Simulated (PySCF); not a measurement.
**CCSD(T)/aug-cc-pVTZ run of H2O (water)**

Aim: the vertical electron affinity of H2O (water) at CCSD(T)/aug-cc-pVTZ, from 2 runs. The job is set up through a Python script.

The results are computed with PySCF 2.14.0.

2 further runs of the same task are left out: 1 that didn't finish, 1 set aside as unsound or not needed. Runs told in other sessions of the task aren't counted.

## 1. The molecule

H2O has 3 atoms, charge 0, and is taken as a singlet. SMILES: `O`. The shape is that of a PBE0-D4/def2-TZVP optimisation.

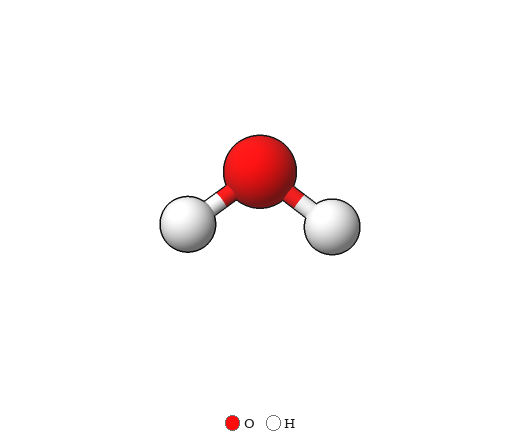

The structure, seen from a chosen angle (oxygen red, hydrogen white).

## 2. The energy at CCSD(T)/aug-cc-pVTZ

The input, calc.py:

```python
# O
from pyscf import gto, cc

system = gto.Mole()
system.atom = [
    ('O', (-0.302700, 0.200200, -0.140600)),
    ('H', (0.466500, 0.548400, 0.315300)),
    ('H', (-0.163800, -0.748600, -0.174700)),
]
system.verbose = 3
system.max_memory = 1860
system.spin = 0
system.basis = 'aug-cc-pvtz'
system.build()

hf = system.RHF()
hf.conv_tol = 1e-10
hf.kernel()
if not hf.converged:
    hf = hf.newton().run(hf.mo_coeff, hf.mo_occ)

mycc = cc.CCSD(hf, frozen=1)
mycc.kernel()
e_t = mycc.ccsd_t()
e_tot = mycc.e_tot + e_t
print('E = %.10f Eh' % e_tot)
```

The run is started by

```
$ OMP_NUM_THREADS=1 python calc.py
```

What it wrote:

```text
converged SCF energy = -76.0604754939991
E(CCSD) = -76.33365864479192  E_corr = -0.2731831507928423
CCSD(T) correction = -0.00864433327492097
E = -76.3423029781 Eh
```

It took 11 s on 1 thread of Arm Neoverse V2, shared host; peak memory 0.47 GiB.

## 3. The doublet anion

The input, job.py:

```python
from pyscf import gto, scf, cc

mol = gto.Mole()
mol.atom = 'O -0.302700 0.200200 -0.140600; H 0.466500 0.548400 0.315300; H -0.163800 -0.748600 -0.174700'
mol.spin = 1
mol.max_memory = 1860
mol.basis = 'aug-cc-pvtz'
mol.charge = -1
mol.verbose = 4
mol.build()

myscf = scf.UHF(mol)
myscf.conv_tol = 1e-10
myscf.kernel()
if not myscf.converged:
    myscf = myscf.newton().run(myscf.mo_coeff, myscf.mo_occ)

mycc = cc.CCSD(myscf, frozen=1)
mycc.kernel()
e_t = mycc.ccsd_t()
etot = mycc.e_tot + e_t
print('Final energy', etot)
```

The run is started by

```
$ OMP_NUM_THREADS=1 python job.py
```

What it wrote:

```text
PySCF version 2.14.0

[INPUT] num. atoms = 3
[INPUT] num. electrons = 11
[INPUT] charge = -1
[INPUT] spin (= nelec alpha-beta = 2S) = 1
[INPUT] symmetry False subgroup None
[INPUT] Mole.unit = angstrom
[INPUT] Symbol           X                Y                Z      unit          X                Y                Z       unit  Magmom
[INPUT]  1 O     -0.302700000000   0.200200000000  -0.140600000000 AA   -0.572020097906   0.378323170138  -0.265695493114 Bohr   0.0
[INPUT]  2 H      0.466500000000   0.548400000000   0.315300000000 AA    0.881557237110   1.036325806711   0.595830647075 Bohr   0.0
[INPUT]  3 H     -0.163800000000  -0.748600000000  -0.174700000000 AA   -0.309537139204  -1.414648976849  -0.330135153962 Bohr   0.0

nuclear repulsion = 9.17130075880099
number of shells = 31
number of NR pGTOs = 108
number of NR cGTOs = 92
basis = aug-cc-pvtz
ecp = {}

******** <class 'pyscf.scf.uhf.UHF'> ********
method = UHF
initial guess = minao
damping factor = 0
level_shift factor = 0
DIIS = <class 'pyscf.scf.diis.CDIIS'>
diis_start_cycle = 1
diis_space = 8
diis_damp = 0
SCF conv_tol = 1e-10
SCF conv_tol_grad = None
SCF max_cycles = 50
direct_scf = True
direct_scf_tol = 1e-13
number electrons alpha = 6  beta = 5
Set gradient conv threshold to 1e-05
init E= -75.8781091402681
[... the frontier-level lines of each cycle are left out ...]

cycle= 1 E= -75.9835776382693  delta_E= -0.105  |g|= 0.325  |ddm|= 5.61
cycle= 2 E= -76.0147145534971  delta_E= -0.0311  |g|= 0.219  |ddm|= 1.66
cycle= 3 E= -76.0304953598004  delta_E= -0.0158  |g|= 0.0196  |ddm|= 0.549
cycle= 4 E= -76.0312593906382  delta_E= -0.000764  |g|= 0.00685  |ddm|= 0.906
cycle= 5 E= -76.0314176218597  delta_E= -0.000158  |g|= 0.00239  |ddm|= 0.652
cycle= 6 E= -76.0314422581704  delta_E= -2.46e-05  |g|= 0.000612  |ddm|= 0.441
cycle= 7 E= -76.0314436086253  delta_E= -1.35e-06  |g|= 0.000152  |ddm|= 0.142
cycle= 8 E= -76.0314436920856  delta_E= -8.35e-08  |g|= 4.04e-05  |ddm|= 0.0247
cycle= 9 E= -76.0314436977276  delta_E= -5.64e-09  |g|= 1.3e-05  |ddm|= 0.0034
cycle= 10 E= -76.0314436980434  delta_E= -3.16e-10  |g|= 6.24e-06  |ddm|= 0.00041
cycle= 11 E= -76.0314436981239  delta_E= -8.05e-11  |g|= 1.59e-06  |ddm|= 3.3e-05
Extra cycle  E= -76.0314436981279  delta_E= -4.04e-12  |g|= 1.03e-06  |ddm|= 0.000103
converged SCF energy = -76.0314436981279  <S^2> = 0.75028615  2S+1 = 2.0002861

******** <class 'pyscf.cc.uccsd.UCCSD'> ********
CC2 = 0
CCSD nocc = (np.int64(5), np.int64(4)), nmo = (91, 91)
frozen orbitals 1
max_cycle = 50
direct = 0
conv_tol = 1e-07
conv_tol_normt = 1e-06
diis_space = 6
diis_start_cycle = 0
diis_start_energy_diff = 1e+09
Init t2, MP2 energy = -0.273930812646111
Init E_corr(UCCSD) = -0.273930812647127
cycle = 1  E_corr(UCCSD) = -0.271913751825512  dE = 0.00201706082  norm(t1,t2) = 0.0581151
cycle = 2  E_corr(UCCSD) = -0.277890134590388  dE = -0.00597638276  norm(t1,t2) = 0.0200264
cycle = 3  E_corr(UCCSD) = -0.278092816650859  dE = -0.00020268206  norm(t1,t2) = 0.0122233
cycle = 4  E_corr(UCCSD) = -0.279036949964046  dE = -0.000944133313  norm(t1,t2) = 0.00642351
cycle = 5  E_corr(UCCSD) = -0.278985458613025  dE = 5.1491351e-05  norm(t1,t2) = 0.00137994
cycle = 6  E_corr(UCCSD) = -0.278894996528154  dE = 9.04620849e-05  norm(t1,t2) = 0.000553707
cycle = 7  E_corr(UCCSD) = -0.278898158102651  dE = -3.1615745e-06  norm(t1,t2) = 0.000147172
cycle = 8  E_corr(UCCSD) = -0.2789046974971  dE = -6.53939445e-06  norm(t1,t2) = 5.01369e-05
cycle = 9  E_corr(UCCSD) = -0.27890332060013  dE = 1.37689697e-06  norm(t1,t2) = 1.79162e-05
cycle = 10  E_corr(UCCSD) = -0.278903470218886  dE = -1.49618755e-07  norm(t1,t2) = 6.27846e-06
cycle = 11  E_corr(UCCSD) = -0.278903431401143  dE = 3.88177429e-08  norm(t1,t2) = 1.83968e-06
cycle = 12  E_corr(UCCSD) = -0.278903369194466  dE = 6.22066766e-08  norm(t1,t2) = 6.63338e-07
UCCSD converged
E(UCCSD) = -76.31034706732238  E_corr = -0.2789033691944662
UCCSD(T) correction = -0.00949808543506395
Final energy -76.31984515275745
```

Wall time 52 s (1 thread of Arm Neoverse V2, shared host); peak memory 3.2 GiB.

## 4. What came out

At CCSD(T)/aug-cc-pVTZ, 1 core orbital frozen:

| quantity | value |
| --- | --- |
| singlet H2O: total energy | -76.34230 Eh |
| singlet H2O: dipole moment (Hartree–Fock density) | 1.98 D |
| singlet H2O: HOMO energy (Hartree–Fock orbitals) | -13.88 eV |
| singlet H2O: LUMO energy (Hartree–Fock orbitals) | 0.80 eV |
| singlet H2O: HOMO–LUMO gap (Hartree–Fock orbitals) | 14.68 eV |
| singlet H2O: correlation energy (1 core orbital frozen) | -281.8 mEh |
| singlet H2O: (T) correction | -8.64 mEh |
| singlet H2O: T1 diagnostic | 0.010 |
| doublet anion: total energy | -76.31985 Eh |
| doublet anion: HOMO energy (Hartree–Fock orbitals) (highest over α and β) | 0.78 eV |
| doublet anion: LUMO energy (Hartree–Fock orbitals) (lowest over α and β) | 3.87 eV |
| doublet anion: correlation energy (1 core orbital frozen) | -288.4 mEh |
| doublet anion: (T) correction | -9.50 mEh |
| doublet anion: ⟨S²⟩ of the reference determinant | 0.750 |
| doublet anion: T1 diagnostic | 0.019 |
| vertical electron affinity (to the doublet anion) | -0.611 eV |

**Reading.** The anion lies 0.61 eV (14.1 kcal/mol) above the neutral: the electron isn't bound at this level, and such a value depends on the basis. The triples (singlet H2O) make up 3.1 % of the correlation energy. The triples (doublet anion) make up 3.3 % of the correlation energy. The HOMO (doublet anion) lies at positive energy, 0.78 eV: the electron is unbound at this level or held by a compact basis; values depend on the basis.
